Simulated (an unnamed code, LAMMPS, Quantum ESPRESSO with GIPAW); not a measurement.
# Melt-quench, DFT and GIPAW on a model amorphous boron-doped silica

Aim: build a small model, relax it by DFT, and compute the NMR parameters of every atom, sorted by its surroundings. The system is an amorphous boron-doped silica of 43 atoms, Si11B4O28.

### Step 1. Melt and quench

A disordered network takes many picoseconds of dynamics to form, which is cheap only with a classical potential.

11 SiO2 and 2 B2O3 are placed at random in a cube, melted at 2600 K and cooled at 100 K/ps under a pair potential with partial charges, then annealed from 600 K and put through a short minimisation. The parameters are a working set for making starting structures, not a validated force field for this composition.

glass.data

```
glass

43 atoms
3 atom types

0 8.5704 xlo xhi
0 8.5704 ylo yhi
0 8.5704 zlo zhi

Masses

1 28.085 # Si
2 10.810 # B
3 15.999 # O

Atoms # charge

1 1 1.8900 1.3329 1.9548 1.8179
2 1 1.8900 1.9875 6.5993 6.7157
3 1 1.8900 5.3003 7.4129 0.7778
4 1 1.8900 1.3836 4.0245 3.2718
5 1 1.8900 6.8220 3.5391 3.2872
6 1 1.8900 5.6372 4.4069 0.4230
7 1 1.8900 3.9477 3.0801 5.6874
8 1 1.8900 7.3929 5.4873 1.0889
9 1 1.8900 6.4809 8.2982 4.4559
10 1 1.8900 4.9963 1.8256 3.8605
11 1 1.8900 6.3020 0.2896 7.0872
12 2 1.4175 0.0606 4.1811 1.9035
13 2 1.4175 3.4366 8.4074 1.8014
14 2 1.4175 1.3941 8.2796 6.2733
15 2 1.4175 3.0919 4.1919 2.5497
16 3 -0.9450 3.1516 5.7790 8.1402
17 3 -0.9450 8.4365 8.0837 1.0826
18 3 -0.9450 2.5461 4.5745 6.0262
19 3 -0.9450 7.7535 1.1562 3.8678
20 3 -0.9450 0.0722 6.2638 5.3593
21 3 -0.9450 1.6548 0.0880 8.3128
22 3 -0.9450 0.4597 5.4889 0.2791
23 3 -0.9450 3.0827 1.6457 3.4319
24 3 -0.9450 3.4601 7.2898 4.4393
[... 16 lines left out ...]
41 3 -0.9450 6.3168 5.5829 6.8746
42 3 -0.9450 3.4940 7.5061 6.5164
43 3 -0.9450 4.2679 2.0193 1.8447
```

in.glass

```
units metal
atom_style charge
boundary p p p
read_data glass.data
pair_style hybrid/overlay coul/dsf 0.25 8.0 buck 7.0 pedone 4.0
pair_coeff * * coul/dsf
pair_coeff 1 1 pedone 0.0 1.0 1.0 20.0 # short-range wall
pair_coeff 1 2 buck 337.7 0.29 0.0 # Si-B
pair_coeff 1 2 pedone 0.0 1.0 1.0 20.0 # short-range wall
pair_coeff 1 3 buck 50306.1 0.161 46.2978 # Si-O
pair_coeff 1 3 pedone 0.0 1.0 1.0 0.3 # short-range wall
pair_coeff 2 2 buck 484.4 0.35 0.0 # B-B
pair_coeff 2 2 pedone 0.0 1.0 1.0 20.0 # short-range wall
pair_coeff 2 3 buck 206941.81 0.124 35.0018 # B-O
pair_coeff 2 3 pedone 0.0 1.0 1.0 0.3 # short-range wall
pair_coeff 3 3 buck 9022.79 0.265 85.0921 # O-O
pair_coeff 3 3 pedone 0.0 1.0 1.0 30.0 # short-range wall
neigh_modify every 1 delay 0 check yes one 4000
minimize 1e-6 1e-6 300 3000
reset_timestep 0
timestep 0.001
velocity all create 2600 5319 mom yes rot yes
thermo_style custom step temp pe press vol density
thermo 5000
fix 1 all nvt temp 2600 2600 0.1
run 20000
unfix 1
timestep 0.002
thermo 958
dump 1 all custom 2300 quench.dump id type xs ys zs
dump_modify 1 sort id
fix 2 all nvt temp 2600 300 0.1
run 11500
unfix 2
undump 1
thermo 2500
fix 3 all nvt temp 600 300 0.1
run 15000
unfix 3

minimize 1e-10 1e-8 2000 20000
write_dump all custom final.dump id type xs ys zs modify sort id
```

Launch:

```
$ lmp -in in.glass -log none -nocite
```

Numbers of over 12 decimals in the logs are rounded to 6 here.

Output:

```text
LAMMPS
  orthogonal box = (0 0 0) to (8.5704 8.5704 8.5704)
  43 atoms
   Step          Temp          E_pair         E_mol          TotEng         Press
         0   0             -148.53155      0             -148.53155      397395.76
       300   0             -513.25745      0             -513.25745     -7209.6533
300 steps with 43 atoms
Minimization stats:
  Stopping criterion = max iterations
  Energy initial, next-to-last, final =
     -148.531549152961  -513.124249387907  -513.257448718962
   Step          Temp          PotEng         Press          Volume        Density
         0   2600          -513.25745      16740.213      629.51093      2.1106468
      5000   2962.6027     -501.56411     -37419.31       629.51093      2.1106468
     10000   1966.8684     -499.49693     -16137.743      629.51093      2.1106468
     15000   2805.6334     -503.86509     -15520.606      629.51093      2.1106468
     20000   2430.5346     -500.70698     -47520.805      629.51093      2.1106468
20000 steps with 43 atoms
   Step          Temp          PotEng         Press          Volume        Density
     20000   2430.5346     -500.70698     -47520.805      629.51093      2.1106468
     20118   2840.9222     -502.29915     -29648.841      629.51093      2.1106468
     21076   2468.813      -502.79239      15582.883      629.51093      2.1106468
     22034   2057.9489     -504.28771      33375.219      629.51093      2.1106468
     22992   1897.153      -500.39143     -32756.856      629.51093      2.1106468
     23950   1957.1675     -506.24095     -29395.778      629.51093      2.1106468
     24908   1571.5557     -507.73812     -59882.635      629.51093      2.1106468
     25866   1617.9647     -508.16855     -39811.417      629.51093      2.1106468
     26824   1245.7876     -509.91787     -35825.453      629.51093      2.1106468
     27782   1091.4793     -509.58386      11865.948      629.51093      2.1106468
     28740   894.78393     -510.51123     -11676.409      629.51093      2.1106468
     29698   728.34692     -512.80259     -28501.299      629.51093      2.1106468
     30656   466.57128     -514.45076     -21243.213      629.51093      2.1106468
     31500   312.58103     -515.33855     -15567.625      629.51093      2.1106468
11500 steps with 43 atoms
   Step          Temp          PotEng         Press          Volume        Density
     31500   312.58103     -515.33855     -15567.625      629.51093      2.1106468
     32500   555.96237     -514.21509     -10479.443      629.51093      2.1106468
     35000   496.58618     -514.47784     -13526.701      629.51093      2.1106468
     37500   382.93142     -514.34724     -38131.598      629.51093      2.1106468
     40000   424.16801     -514.91675     -35967.068      629.51093      2.1106468
     42500   358.05509     -514.70304     -31414.719      629.51093      2.1106468
     45000   362.92903     -515.16083     -17057.939      629.51093      2.1106468
     46500   301.05714     -515.86839     -28728.466      629.51093      2.1106468
15000 steps with 43 atoms
   Step          Temp          PotEng         Press          Volume        Density
     46500   301.05714     -515.86839     -28728.466      629.51093      2.1106468
     46533   301.05714     -517.1131      -26162.814      629.51093      2.1106468
33 steps with 43 atoms
Minimization stats:
  Stopping criterion = linesearch alpha is zero
  Energy initial, next-to-last, final =
     -515.868389831792  -517.113097414288  -517.113097414288
```

### Step 2. Relaxation by DFT

NMR parameters follow bond lengths and angles closely, so the start is relaxed by DFT first. Cell and atoms are free.

This step: DFT, PBE, plane waves, PAW, scalar-relativistic, relaxation; PAW set soft_1 (unnamed code).

input.yaml

```yaml
crystal:
  lattice:
    - [8.5704, 0.0, 0.0]
    - [0.0, 8.5704, 0.0]
    - [0.0, 0.0, 8.5704]
  atoms:
    - { symbol: Si, position: [0.223355, 0.95091, 0.240308] }
    - { symbol: Si, position: [0.358902, 0.799212, 0.837282] }
    - { symbol: Si, position: [0.859324, 0.9045, 0.105717] }
    - { symbol: Si, position: [0.17723, 0.554963, 0.613873] }
    - { symbol: Si, position: [0.840925, 0.517151, 0.445072] }
    - { symbol: Si, position: [0.490343, 0.51952, 0.058078] }
    - { symbol: Si, position: [0.174439, 0.366386, 0.930037] }
    - { symbol: Si, position: [0.861593, 0.522908, 0.087046] }
    - { symbol: Si, position: [0.046429, 0.035299, 0.521203] }
    - { symbol: Si, position: [0.712508, 0.203976, 0.526362] }
    - { symbol: Si, position: [0.683061, 0.981432, 0.787435] }
    - { symbol: B, position: [0.827543, 0.806919, 0.520221] }
    - { symbol: B, position: [0.56672, 0.021949, 0.271488] }
    - { symbol: B, position: [0.147487, 0.037981, 0.859452] }
    - { symbol: B, position: [0.327972, 0.626886, 0.323626] }
    - { symbol: O, position: [0.442473, 0.666886, 0.945263] }
    - { symbol: O, position: [0.865675, 0.714377, 0.084818] }
    - { symbol: O, position: [0.259165, 0.709385, 0.698676] }
    - { symbol: O, position: [0.895812, 0.150419, 0.49391] }
    - { symbol: O, position: [0.191103, 0.053627, 0.401384] }
    - { symbol: O, position: [0.035812, 0.958077, 0.166362] }
    - { symbol: O, position: [0.757683, 0.87003, 0.651242] }
    - { symbol: O, position: [0.595645, 0.114536, 0.403761] }
    - { symbol: O, position: [0.250645, 0.763584, 0.279441] }
    - { symbol: O, position: [0.015658, 0.456986, 0.99177] }
    - { symbol: O, position: [0.197974, 0.419357, 0.747129] }
    - { symbol: O, position: [0.805634, 0.974796, 0.933723] }
    - { symbol: O, position: [0.702237, 0.953176, 0.209373] }
    - { symbol: O, position: [0.503395, 0.919496, 0.802547] }
    - { symbol: O, position: [0.973716, 0.862882, 0.479194] }
    - { symbol: O, position: [0.416275, 0.001049, 0.209721] }
    - { symbol: O, position: [0.095842, 0.034302, 0.704948] }
    - { symbol: O, position: [0.757921, 0.688261, 0.436089] }
    - { symbol: O, position: [0.144418, 0.179253, 0.938485] }
    - { symbol: O, position: [0.990993, 0.54557, 0.562407] }
    - { symbol: O, position: [0.272587, 0.540881, 0.449736] }
    - { symbol: O, position: [0.676961, 0.153244, 0.706051] }
    - { symbol: O, position: [0.889312, 0.468313, 0.268614] }
    - { symbol: O, position: [0.716279, 0.391497, 0.510109] }
    - { symbol: O, position: [0.341775, 0.401343, 0.018871] }
    - { symbol: O, position: [0.67786, 0.476911, 0.041105] }
    - { symbol: O, position: [0.226474, 0.909244, 0.920752] }
    - { symbol: O, position: [0.455838, 0.576497, 0.237178] }
  symmetry: { detect: false }
kpoints:
  mp_grid: { grid: [2, 2, 2] }
scf:
  occupations: { method: fermi_dirac, width: 0.05 }
hamiltonian:
  xc: pbe
  pseudopotentials: { kind: paw, paw: { folder: soft_1 } }
output:
  forces: true
  stress: true
relax:
  f_tol: 0.04
  max_steps: 100
  escape_saddle: false
  cell: { stress_tol: 0.4, fix: [] }
```

Launch:

```
$ dft run input.yaml --threads 6 --pin off --max-ram 15360MiB --backend cpu --events-out ev --progress --plain --runs-dir out
```

Output:

```text
Engine: dft, x86_64-unknown-linux-gnu
Pseudopotentials: kind: paw
Pseudopotential: Si, paw, valence charge 4, recommended cutoff 420 eV (normal), soft_1/Si.paw
Pseudopotential: B, paw, valence charge 3, recommended cutoff 420 eV (normal), soft_1/B.paw
Pseudopotential: O, paw, valence charge 6, recommended cutoff 420 eV (normal), soft_1/O.paw
Functional definition: PBE
  parameter kappa = 0.804
  parameter beta = 0.066725
  exchange = pbe_x(kappa = kappa, mu = beta*pi^2/3)
  correlation = pbe_c(beta = beta)
Crystal: 43 atoms, lattice volume = 629.511 Å³
Basis set: ecut = 420 eV, 12293 PW (Γ), exchange–correlation on 120×120×120 points (8 copies of the dense FFT grid, shifted against one another)
Bands: 155, of which v1, the nominal top of the filled ones, is band 112 counted from 1 (111 counted from 0)
Symmetry: 1 space group operations
k-points: 8
Non-local potential: Si, projectors of the file, l = 0: 2, l = 1: 2, l = 2: 1
Non-local potential: B, projectors of the file, l = 0: 2, l = 1: 2, l = 2: 1
Non-local potential: O, projectors of the file, l = 0: 2, l = 1: 2, l = 2: 1
PAW form: soft (Blöchl's): semilocal exchange-correlation on the pseudo side does not see the compensation charge
PAW one-centre angular grid: Si, 110 points (default); XC on 64 Gauss nodes
PAW one-centre angular grid: B, 110 points (default); XC on 64 Gauss nodes
PAW one-centre angular grid: O, 110 points (default); XC on 64 Gauss nodes
Initial density: superposition of atomic densities (chi_scale 0.1, normalization cell, long waves kept (reshape's long-wave potential 0.06 eV rms))
Initial wavefunctions: pseudopotential atomic-orbital guess
Functional: x = pbe(κ = 0.804, μ = 0.219515), c = pbe(β = 0.066725)
SCF iter   1: F=—  HF=-23569.189768 eV  |F-HF|=—  |Δ(HF+E_count)|=         —  Δρ=1.18e-1  dr2=8.17e1  ethr=3.10e-3  ⟨swp⟩=6.0  Hψ=5576  notcnv=0  defer=124
preconditioner: auto → Resta (q_TF=auto, 2.297 Å⁻¹)  ε∞=2.6  [insulator: Δε(μ)=6.228 eV  Ē_g=17.329 eV  σ=0.050 eV  W_gap=1.00  n_scr=122 (ndim 8)  ℏωp=22.2 eV  f_vac=0.159  D(μ)=0.00/eV (n_scr^D=0)  ε∞_Penn≈2.6]
SCF iter   2: F=—  HF=-23546.924024 eV  |F-HF|=—  |Δ(HF+E_count)|=    2.23e1  Δρ=4.15e-2  dr2=4.92e0  ethr=3.10e-3  ⟨swp⟩=4.1  Hψ=3075  notcnv=0  defer=281
SCF iter   3: F=—  HF=-23546.384076 eV  |F-HF|=—  |Δ(HF+E_count)|=   5.40e-1  Δρ=1.97e-2  dr2=1.53e0  ethr=2.20e-3  ⟨swp⟩=3.0  Hψ=1214  notcnv=0  defer=282
SCF iter   4: F=—  HF=-23546.353224 eV  |F-HF|=—  |Δ(HF+E_count)|=   3.09e-2  Δρ=2.82e-3  dr2=4.66e-2  ethr=6.85e-4  ⟨swp⟩=3.8  Hψ=2230  notcnv=0  defer=300
SCF iter   5: F=—  HF=-23546.362302 eV  |F-HF|=—  |Δ(HF+E_count)|=   9.08e-3  Δρ=1.55e-3  dr2=1.27e-2  ethr=2.08e-5  ⟨swp⟩=2.0  Hψ=1835  notcnv=0  defer=300
SCF iter   6: F=—  HF=-23546.364892 eV  |F-HF|=—  |Δ(HF+E_count)|=   2.59e-3  Δρ=4.18e-4  dr2=1.47e-3  ethr=5.67e-6  ⟨swp⟩=2.0  Hψ=1767  notcnv=0  defer=300
SCF iter   7: F=—  HF=-23546.365694 eV  |F-HF|=—  |Δ(HF+E_count)|=   8.02e-4  Δρ=1.54e-4  dr2=1.65e-4  ethr=6.58e-7  ⟨swp⟩=2.0  Hψ=1558  notcnv=0  defer=300
SCF iter   8: F=—  HF=-23546.365744 eV  |F-HF|=—  |Δ(HF+E_count)|=   4.99e-5  Δρ=8.79e-5  dr2=3.92e-5  ethr=7.39e-8  ⟨swp⟩=2.0  Hψ=1788  notcnv=0  defer=300
SCF iter   9: F=—  HF=-23546.365358 eV  |F-HF|=—  |Δ(HF+E_count)|=   3.86e-4  Δρ=1.61e-5  dr2=1.53e-6  ethr=1.75e-8  ⟨swp⟩=2.0  Hψ=1986  notcnv=0  defer=300
SCF iter  10: F=—  HF=-23546.365359 eV  |F-HF|=—  |Δ(HF+E_count)|=   1.08e-6  Δρ=1.05e-5  dr2=5.20e-7  ethr=6.82e-10  ⟨swp⟩=2.0  Hψ=1825  notcnv=0  defer=300
SCF iter  11: F=-23546.365359 eV  HF=-23546.365359 eV  |F-HF|=1.14e-8  |Δ(HF+E_count)|=   2.15e-8  Δρ=3.02e-6  dr2=4.98e-8  ethr=4.46e-11  ⟨swp⟩=3.0  Hψ=4888  notcnv=0
SCF 1 converged in 11 iterations: F = -23546.365359 eV  dr2 = 4.98e-8
[...]
Internal energy: -23550.153235 eV  (E = F + TS)
E sigma→0 (E₀):  -23550.153235 eV
Fermi energy:    3.986988 eV
--- Per-component energies (eV) ---
  E_band       = -1306.451906
  E_kinetic    = 5479.410932
  E_local      = -16930.394004  (includes V_loc(G=0)·N_el)
  E_nonlocal   = 1739.743909
  E_hartree    = 6464.995148
  E_xc         = -2761.977284
  E_vxc        = -3244.528598  (∫ρ·V_xc dr)
  E_paw        = -10527.009646  (= ΣΔE_a)
  E_vpaw       = -1280.703295  (= ΣTr[D̂ρ^β])
  E_aug_tail   = 0.023090  (compensation charges beyond the density's cutoff)
  E_ewald      = -7014.945381
  E_smearing   = -0.000000  (= −TS)
  E_closure    = 0.000000  (closes the sum)
  Σ components = -23550.153235   (vs F -23550.153235, Δ=0.00e0)
--- Forces (eV/Å), atoms counted from 1 ---
  atom   1  Si    -0.00249073     0.00087035    -0.00143560
  atom   2  Si    -0.00692001     0.00496549     0.00846940
  atom   3  Si    -0.00257112    -0.00097764    -0.00647234
  atom   4  Si     0.00174729     0.00006677    -0.00122641
  atom   5  Si     0.00856230     0.00000227    -0.00110114
  atom   6  Si     0.00231126     0.00129788     0.00195329
  atom   7  Si    -0.00450751     0.00036665     0.00043986
  atom   8  Si     0.00018280     0.00059616    -0.00087483
  atom   9  Si    -0.00305010     0.00728260    -0.00260988
  atom  10  Si    -0.00180265    -0.00232362    -0.00132848
  atom  11  Si     0.00567155     0.00817642    -0.00003377
  atom  12  B     -0.01754745    -0.00299734     0.00024252
  atom  13  B      0.00130539     0.00161488     0.00713942
  atom  14  B      0.00021348    -0.01616121    -0.00941885
[...]
atom  39  O      0.00204119    -0.00380884     0.00234494
  atom  40  O      0.00043801    -0.00128023     0.00287266
  atom  41  O     -0.00391332    -0.00108414    -0.00172826
  atom  42  O      0.00528976     0.00351464    -0.00422943
  atom  43  O     -0.00022743     0.00069126     0.00081326
  max |Σ_I F_I| component: 2.11e-5 eV/Å
--- Stress (GPa, compression-positive) ---
       -0.173254      -0.058808      -0.119554
       -0.058816       0.150463       0.136128
       -0.119546       0.136131       0.214692
  P = ⅓ Tr σ = 0.0640 GPa (0.640 kbar)
--- Relaxed structure (9 steps of the walk, 9 accepted, 1 SCFs on fresh bases) ---
  F+E_penalty+E_count = -23550.15323536 eV   max|allowed force component| = 1.755e-2 eV/Å   (the final SCF, on the basis selected at the relaxed cell)
  cell:  # Å, volume = 599.2683 Å³
    - [7.764491, -0.115127, -0.314210]
    - [-0.115127, 8.768853, 0.151913]
    - [-0.314210, 0.151913, 8.818582]
  atoms:
    - { symbol: Si, position: [0.231810, 0.917806, 0.272105] }
    - { symbol: Si, position: [0.335910, 0.816014, 0.844752] }
    - { symbol: Si, position: [0.864007, 0.901201, 0.084822] }
    - { symbol: Si, position: [0.206404, 0.555849, 0.627802] }
    - { symbol: Si, position: [0.841626, 0.518838, 0.435083] }
    - { symbol: Si, position: [0.457037, 0.543638, 0.081894] }
    - { symbol: Si, position: [0.153833, 0.370905, 0.931921] }
    - { symbol: Si, position: [0.847276, 0.536385, 0.082932] }
    - { symbol: Si, position: [0.060561, 0.038562, 0.518942] }
    - { symbol: Si, position: [0.731685, 0.193484, 0.485460] }
    - { symbol: Si, position: [0.688092, 0.968406, 0.767064] }
    - { symbol: B, position: [0.813682, 0.790752, 0.549984] }
    - { symbol: B, position: [0.573896, 0.011136, 0.248195] }
    - { symbol: B, position: [0.146253, 0.068952, 0.839788] }
    - { symbol: B, position: [0.349207, 0.616992, 0.361609] }
    - { symbol: O, position: [0.399658, 0.694304, 0.978598] }
    - { symbol: O, position: [0.861777, 0.719912, 0.052577] }
    - { symbol: O, position: [0.256228, 0.724087, 0.696417] }
    - { symbol: O, position: [0.928683, 0.164860, 0.441283] }
    - { symbol: O, position: [0.226684, 0.023020, 0.421233] }
    - { symbol: O, position: [0.052008, 0.945666, 0.168453] }
    - { symbol: O, position: [0.731868, 0.815676, 0.678043] }
    - { symbol: O, position: [0.592184, 0.115068, 0.362057] }
    - { symbol: O, position: [0.241174, 0.737971, 0.328457] }
    - { symbol: O, position: [-0.024076, 0.449961, 0.977043] }
    - { symbol: O, position: [0.220990, 0.430696, 0.768523] }
    - { symbol: O, position: [0.819941, 0.989944, 0.919116] }
    - { symbol: O, position: [0.714901, 0.949498, 0.191961] }
    - { symbol: O, position: [0.490832, 0.938329, 0.809926] }
[...]
- { symbol: O, position: [0.713546, 0.377558, 0.484281] }
    - { symbol: O, position: [0.310826, 0.408817, 0.058829] }
    - { symbol: O, position: [0.645192, 0.485301, 0.039475] }
    - { symbol: O, position: [0.186478, 0.925115, 0.897791] }
    - { symbol: O, position: [0.467349, 0.578342, 0.262327] }
[key lines of the parts left out:]
SCF converged after 5 iterations
Free energy (F): -23550.153235 eV
```

Wall time 4.5 min (6 threads); peak memory 3 GiB; 7.9 min of CPU time.

Relaxation path:

```csv
step,energy less that of the first step (eV),largest force component (eV/Å),pressure (GPa),volume (Å³)
1,0.0000,1.6853,-5.12,629.51
2,-1.9479,1.0379,-2.93,624.87
3,-3.0985,1.0360,0.41,606.53
4,-3.4967,0.2369,0.00,603.09
5,-3.6592,0.1542,-0.17,601.55
6,-3.7363,0.1054,0.06,599.64
7,-3.7476,0.0872,0.01,599.63
8,-3.7503,0.0451,-0.01,599.49
9,-3.7522,0.0192,-0.01,599.27
10*,-3.7879,0.0175,0.06,599.27
```

Relaxation steps marked * repeat the geometry before them on a plane-wave basis chosen anew for their cell, so energy and pressure can jump there.

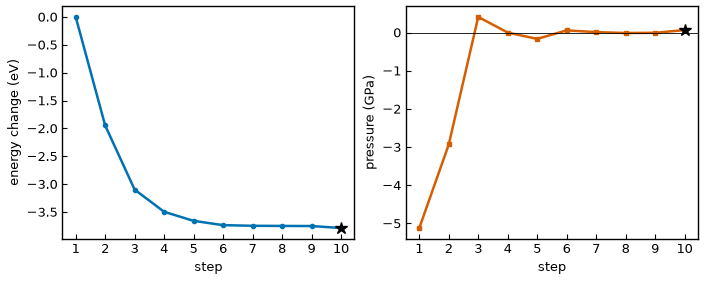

Energy and pressure along the relaxation. Stars mark steps on a basis chosen anew.

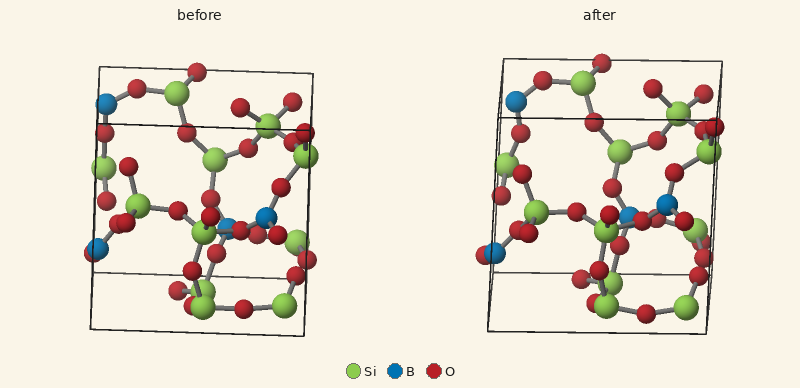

Before and after, at one scale.

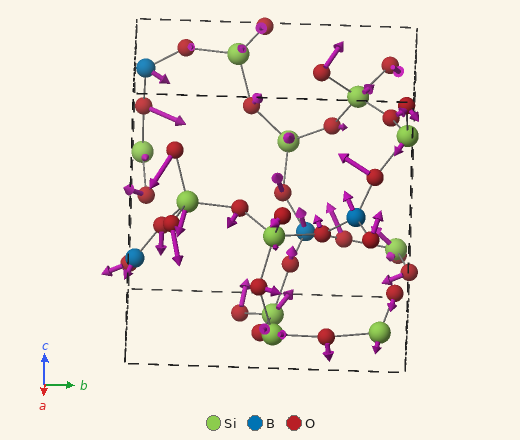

Displacements in the relaxation, exaggerated, measured against the changing cell; the longest in the cell stands for 0.62 Å. Some periodic images of atoms are drawn too.

```csv
cell as run,before,after,change
a (Å),8.570,7.772,-9.3 %
b (Å),8.570,8.771,+2.3 %
c (Å),8.570,8.825,+3.0 %
α (°),90.00,88.00,-2.2 %
β (°),90.00,94.37,+4.9 %
γ (°),90.00,91.64,+1.8 %
volume (Å³/atom),14.64,13.94,-4.8 %
```

The atoms that moved most (Å, as changes of fractional coordinates times the final cell):

```csv
atom,dx,dy,dz,length
O36,0.492,-0.091,0.369,0.621
O32,0.216,0.540,-0.165,0.605
O37,0.216,-0.301,-0.457,0.589
O22,-0.203,-0.470,0.236,0.563
O19,0.270,0.115,-0.472,0.556
O16,-0.346,0.250,0.312,0.529
O24,-0.086,-0.216,0.431,0.490
O40,-0.254,0.075,0.363,0.449
```

[end of part 1 of 3]

[Banner, clock, file and message-heading lines were taken out of the pw.x and gipaw.x logs.]

[Logs are printed without paths, hosts, clocks, repeated set-up lines and the standing remarks that a program may print on its own settings, such as how far it seeks lower states.]

[Hosts, paths, dates, database ids (printed as entryN), source tags and the programs' standing remarks are cut or masked in the printed files.]

[Where a shifted k mesh is named, it is that of the shielding runs; field gradients and relaxations by the unnamed code can have run on the unshifted mesh.]

[This study's Quantum ESPRESSO runs used a patched development version (8.0dev).]
